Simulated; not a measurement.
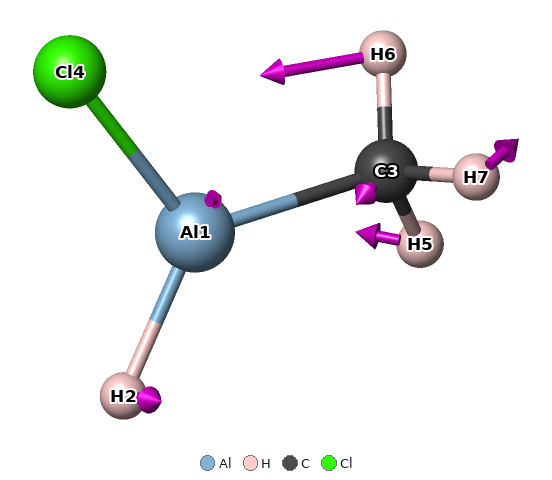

The arrows show one normal mode. Harmonic vibrations computed with RKS PBE0-D4/def2-TZVP at a stationary point of the same level.

> Estimate its harmonic wavenumber.

678 cm⁻¹; it is mode 7 of 15 counted from the lowest.

Time and hardware: the PBE0-D4/def2-TZVP vibrational analysis behind this (7 atoms in its input) took 32 s of wall time on 4 threads of Arm Neoverse V1. The host was shared, and the program was a development build.
